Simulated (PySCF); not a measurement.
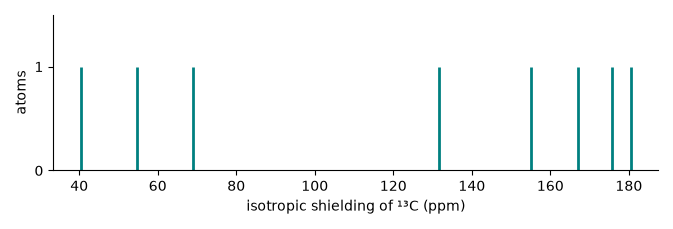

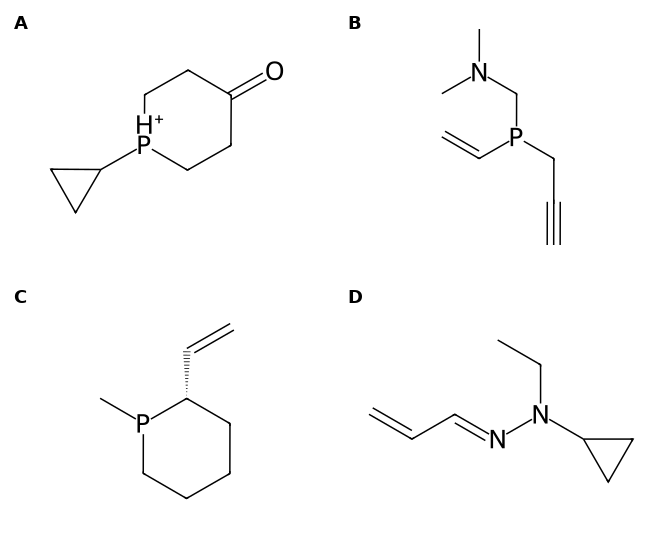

The sticks are computed shieldings of one of the molecules, for one fixed geometry (GFN2-xTB) with near-equal lines merged to their mean. Low shielding means a high chemical shift. Method: GIAO PBE0/pcSseg-1 NMR shielding, non-relativistic, gas phase (PySCF 2.14.0).

**Match the spectrum to a structure.**

D, `C=C/C=N/N(CC)C1CC1`. Its 8 C atoms give lines at 40.4, 54.6, 69.0, 131.7, 155.1, 167.1, 175.8, 180.5 ppm.

The geometry is semi-empirical. Around P such bond lengths and angles can be off by a tenth of an ångström or more and by several degrees, and values that hang on the shape move with them.

Timing: 4 timed runs behind this (PBE0/pcSseg-1 NMR shielding; inputs of 24 atoms) took 46 to 74 s of wall time each, on one thread of Arm Neoverse V1 or Arm Neoverse V2. The hosts were shared with other jobs, which can slow a run.
